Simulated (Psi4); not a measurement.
## Single-point calculation of C2H5AlClF

The run: single-point calculation of C2H5AlClF. Method and program: r2SCAN/cc-pVDZ, RKS (Psi4 1.11).

The run did not end well. The geometry comes from this level: PBE0-D4/def2-TZVP.

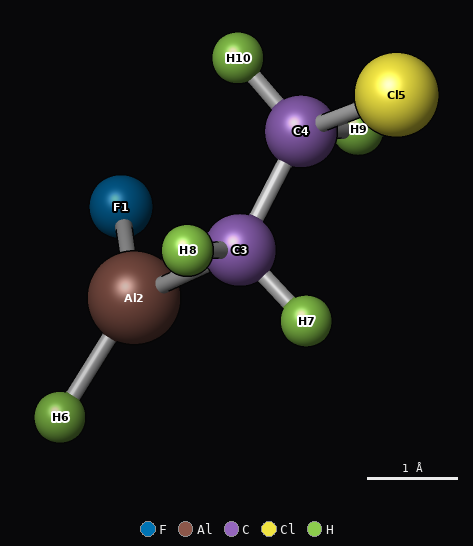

**Figure 1.** The structure (ball-and-stick view, seen at a tilt; atoms are numbered from 1 in the order of the input). Sticks mark near contacts. Bond lengths as drawn: Al–C 1.95 Å, Al–F 1.65 Å, Al–H 1.58 Å, C–C 1.51 Å, C–Cl 1.80 Å and C–H 1.09 to 1.10 Å.

Input (input.inp)
```
memory 1600 MB

molecule system {
  0 1
  F     -1.799100     1.836700     0.230400
  Al    -0.786400     0.970300     1.207400
  C      0.393100    -0.340700     0.365600
  C      0.282600    -0.443800    -1.132200
  Cl     1.401400    -1.675400    -1.821100
  H     -0.843200     1.264200     2.755500
  H      0.190800    -1.314400     0.829500
  H      1.422800    -0.095700     0.655100
  H     -0.713700    -0.742700    -1.455100
  H      0.534900     0.490400    -1.632100
  symmetry c1
}

set basis cc-pVDZ
set reference rks
set scf_type df
set soscf true

result, w = energy('r2scan', return_wfn=True)
print_variables()
```

Launched with:
```bash
psi4 input.inp input.out -n 1
```

What the program printed
```
Psi4 1.11 release

   => Loading Basis Set <=

    Name: CC-PVDZ
    Role: ORBITAL
    Keyword: BASIS

         ---------------------------------------------------------
                                   SCF
                              RKS Reference
                        1 Threads,   1525 MiB Core
         ---------------------------------------------------------

  ==> Geometry <==

    Molecular point group: c1
    Full point group: C1

    Geometry (in Angstrom), charge = 0, multiplicity = 1:

       Center              X                  Y                   Z               Mass
    ------------   -----------------  -----------------  -----------------  -----------------
         F           -1.820117493715     1.903321660065     0.546473934087    18.998403162730
         AL          -0.807417493715     1.036921660065     1.523473934087    26.981538530000
         C            0.372082506285    -0.274078339935     0.681673934087    12.000000000000
         C            0.261582506285    -0.377178339935    -0.816126065913    12.000000000000
         CL           1.380382506285    -1.608778339935    -1.505026065913    34.968852682000
         H           -0.864217493715     1.330821660065     3.071573934087     1.007825032230
         H            0.169782506285    -1.247778339935     1.145573934087     1.007825032230
         H            1.401782506285    -0.029078339935     0.971173934087     1.007825032230
         H           -0.734717493715    -0.676078339935    -1.139026065913     1.007825032230
         H            0.513882506285     0.557021660065    -1.316026065913     1.007825032230

  Running in c1 symmetry.

  Rotational constants: A =      0.33442  B =      0.03535  C =      0.03235 [cm^-1]
  Rotational constants: A =  10025.59607  B =   1059.74327  C =    969.82443 [MHz]
  Nuclear repulsion =  251.605844564933165

  Charge       = 0
  Multiplicity = 1
  Electrons    = 56
  Nalpha       = 28
  Nbeta        = 28

  ==> Algorithm <==

  SCF Algorithm Type is DF.
  DIIS enabled.
  MOM disabled.
  Fractional occupation disabled.
  Guess Type is SAD.
  Energy threshold   = 1.00e-06
  Density threshold  = 1.00e-06
  Integral threshold = 1.00e-12

  ==> Primary Basis <==

  Basis Set: CC-PVDZ
    Blend: CC-PVDZ
    Number of shells: 49
    Number of basis functions: 103
    Number of Cartesian functions: 108
    Spherical Harmonics?: true
    Max angular momentum: 2

  ==> DFT Potential <==

   => LibXC <=

    Version 7.1.2

   => Composite Functional: R2SCAN <=

    r2SCAN Meta-GGA XC Functional  (0.1021/acs.jpclett.0c02405)

    Deriv               =              1
    GGA                 =           TRUE
    Meta                =           TRUE

    Exchange Hybrid     =          FALSE
    MP2 Hybrid          =          FALSE

   => Exchange Functionals <=

    1.0000   XC_MGGA_X_R2SCAN

   => Correlation Functionals <=

    1.0000   XC_MGGA_C_R2SCAN

   => LibXC Density Thresholds  <==

    XC_MGGA_C_R2SCAN:  1.00E-15
    XC_MGGA_X_R2SCAN:  1.00E-11

   => Molecular Quadrature <=

    Radial Scheme          =       TREUTLER
    Pruning Scheme         =           NONE
    Nuclear Scheme         =       TREUTLER

    Blocking Scheme        =         OCTREE
    BS radius alpha        =              1
    Pruning alpha          =              1
    Radial Points          =             75
    Spherical Points       =            302
    Total Points           =         214923
    Total Blocks           =           1665
    Max Points             =            256
    Max Functions          =            103
    Weights Tolerance      =       1.00E-15

   => Loading Basis Set <=

    Name: (CC-PVDZ AUX)
    Role: JKFIT
    Keyword: DF_BASIS_SCF

  ==> Integral Setup <==

  DFHelper Memory: AOs need 0.046 GiB; user supplied 0.046 GiB.
  SCF_SUBTYPE=INCORE selected. In-core MEM_DF algorithm will be used.
  Using in-core AOs.

  ==> MemDFJK: Density-Fitted J/K Matrices <==

    J tasked:                   Yes
    K tasked:                    No
    wK tasked:                   No
    Memory [MiB]:                46
    Algorithm:                 Core
    Schwarz Cutoff:           1E-12
    Mask sparsity (%):       3.6761
    Fitting Condition:        1E-10

   => Auxiliary Basis Set <=

  Basis Set: (CC-PVDZ AUX)
    Blend: CC-PVDZ-JKFIT
    Number of shells: 189
    Number of basis functions: 549
    Number of Cartesian functions: 628
    Spherical Harmonics?: true
    Max angular momentum: 3

  Cached 50.0% of DFT collocation blocks in 0.645 [GiB].

  Minimum eigenvalue in the overlap matrix is 5.1184336198E-03.
  Reciprocal condition number of the overlap matrix is 9.0184001284E-04.
    Using symmetric orthogonalization.

  ==> Pre-Iterations <==

  SCF Guess: Superposition of Atomic Densities via on-the-fly atomic UHF (no occupation information).

   -------------------------
    Irrep   Nso     Nmo
   -------------------------
     A        103     103
   -------------------------
    Total     103     103
   -------------------------

  ==> Iterations <==

                           Total Energy        Delta E     RMS |[F,P]|

   @DF-RKS iter SAD:  -880.99268743775519   -8.80993e+02   0.00000e+00
   @DF-RKS iter   1:  -881.22347173386834   -2.30784e-01   8.65379e-03 DIIS/ADIIS
   @DF-RKS iter   2:  -880.59415409831558    6.29318e-01   1.35299e-02 DIIS/ADIIS
   @DF-RKS iter   3:  -881.61029096171546   -1.01614e+00   1.33705e-03 DIIS/ADIIS

RuntimeError:
Fatal Error: Vx: RKS does not support rotated V builds for MGGA's

Printing out the relevant lines from the Psithon --> Python processed input file:
    core.IO.set_default_namespace("system")
    core.set_global_option("BASIS", "cc-pVDZ")
    core.set_global_option("REFERENCE", "rks")
    core.set_global_option("SCF_TYPE", "df")
    core.set_global_option("SOSCF", "true")
--> result, w = energy('r2scan', return_wfn=True)
    print_variables()

!----------------------------------------------------------------------------------!
!                                                                                  !
! Fatal Error: Vx: RKS does not support rotated V builds for MGGA's                !
!                                                                                  !
!----------------------------------------------------------------------------------!

    Psi4 run time: 0:00:11.88
```

What the run reported

```tsv
quantity	value
outcome	ended with an error
hardware	1 thread of AMD EPYC (Zen 3), 64 GiB of memory available, shared host
wall time	14 s
peak memory	0.95 GiB
```

Diagnosis

The run ended with an error: “Fatal Error: Vx: RKS does not support rotated V builds for MGGA's”
